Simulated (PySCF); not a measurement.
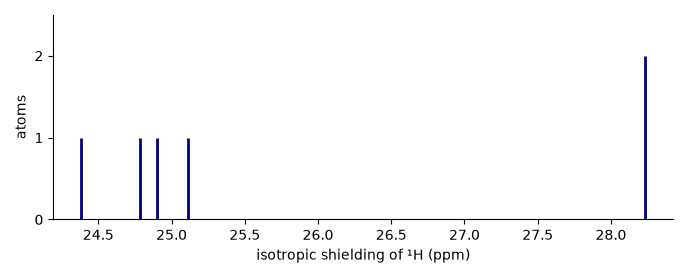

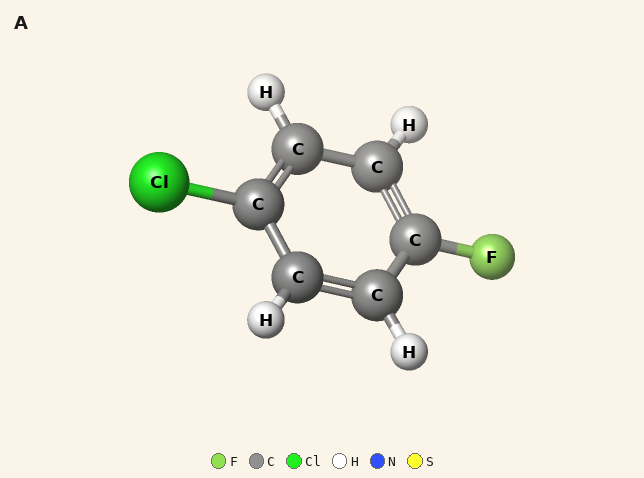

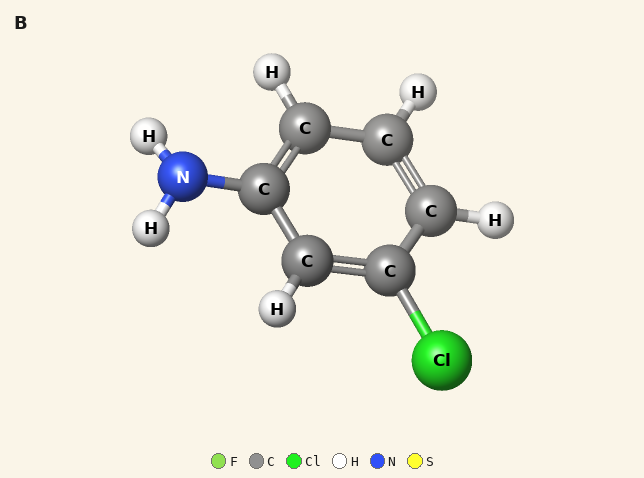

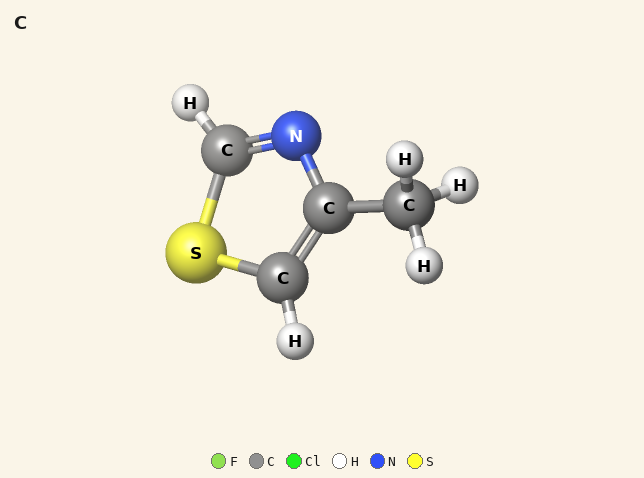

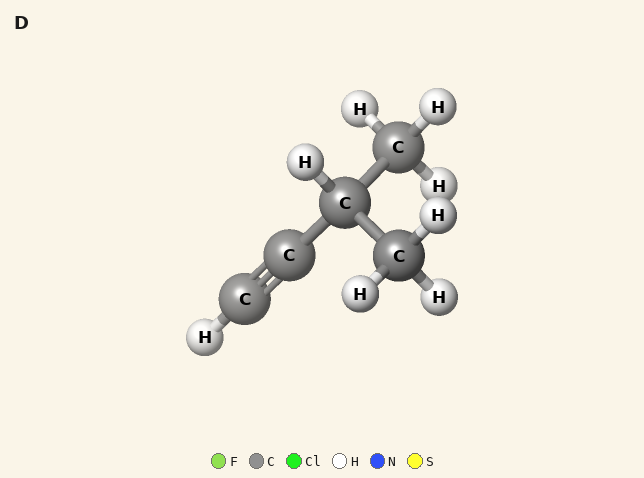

The sticks are computed shieldings of one of the molecules, for one fixed geometry (PBE0-D3(BJ)/def2-TZVP) with near-equal lines merged to their mean. Low shielding means a high chemical shift. Method: GIAO B97-2/pcSseg-2 NMR shielding, non-relativistic, gas phase (PySCF 2.14.0).

**Which molecule gives this pattern?**

B, `Nc1cccc(Cl)c1`. Its 6 H atoms give lines at 24.38, 24.79, 24.90, 25.11, 28.23 (2 atoms) ppm.

Cost: 4 timed runs behind this (B97-2/pcSseg-2 NMR shielding; inputs of 11 to 14 atoms) took 23 to 59 s of wall time each, on 1 to 2 threads of various AMD EPYC, Arm Neoverse and Intel Xeon processors. The hosts were shared with other jobs.
